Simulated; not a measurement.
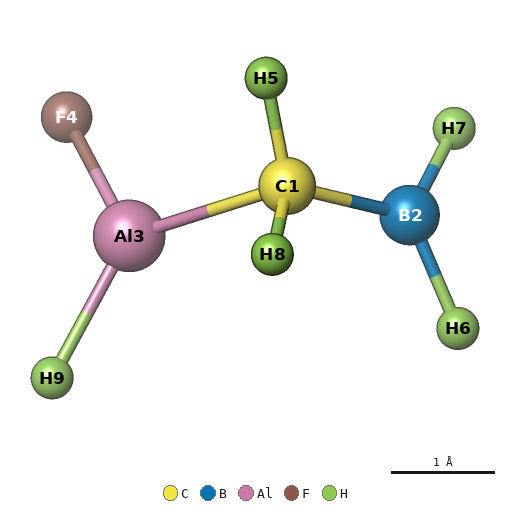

Orthographic view. Atoms fade into the background with distance from the viewer. Computed geometry: PBE0-D4/def2-TZVP optimisation. No frequency run is at hand to confirm it as a minimum.

Write a Z-matrix (Å, degrees) in the order of the atom numbers, with these reference atoms: 2 to 1; 3 to 1, 2; 4 to 3, 1, 2; 5 to 1, 2, 3; 6 to 2, 1, 5; 7 to 2, 6, 1; 8 to 1, 5, 2; 9 to 3, 4, 5.

```
C  
B    1   1.513
Al   1   1.965   2   103.6
F    3   1.648   1   117.6   2   -87.1
H    1   1.094   2   117.0   3  -111.7
H    2   1.200   1   120.5   5   162.8
H    2   1.198   6   118.6   1  -174.8
H    1   1.095   5   112.9   2   139.7
H    3   1.573   4   117.6   5   161.5
```

Timing: the PBE0-D4/def2-TZVP run behind this (9 atoms in its input) took 44 s of wall time on 2 threads of AMD EPYC 7R32. The host was shared, and the program was a development build.
